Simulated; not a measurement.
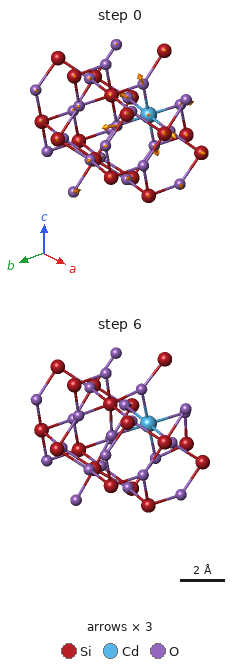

The structure of a defect cell of composition Si22CdO48 before (top) and after (bottom) a relaxation, at one scale. The orange arrows give the displacements, magnified 3 times.

The picture is a ball-and-stick view of the atoms within 4.2 Å of the atom that moves most (axes of the cell of the calculation, reduced to other axes (origin shifted)), seen from a free direction. Lengths and directions refer to the drawn axes.

These are results of DFT, PBEsol, PAW, plane waves, not measurements. Set-up: plane-wave cutoff 420 eV; k-point mesh 1 × 1 × 1; mesh shifted by (0.25, 0.25, 0.25); collinear spin; atoms relaxed in a fixed cell; force threshold 0.03 eV/Å; at most 80 steps.

### Describe what moved and what it gained.

After 6 geometry steps the energy has fallen by 7.102 eV per cell of the calculation. The largest force component goes from 7.2 to 0.021 eV/Å. The atom that moves furthest is an O atom (0.28 Å roughly along [−2 1 −1]). Largest moves by element: O 0.28 Å, Si 0.09 Å, Cd 0.04 Å. The lattice vectors keep their values. Among the contacts that change: Cd–O 1.727 → 2.005 Å, Cd–O 1.748 → 2.005 Å, Cd–O 1.765 → 2.016 Å, Cd–O 1.820 → 2.013 Å. Among the angles between lasting bonds that change: Si–O–Si 129.2° → 143.9°, Si–O–Si 130.6° → 143.7°, O–Si–O 81.8° → 94.9°. The program noted that the starting moments weren't kept. The run may lie on a higher electronic state than the lowest, so the end point isn't shown to be the ground-state structure. Cost: 10 s on 1 × NVIDIA GB200 with 8 threads of Arm Neoverse-V2, peak memory 2 GiB.

Limits of the set-up: the periodic images lie only 8.0 Å apart, so the values are limited by the cell's size.
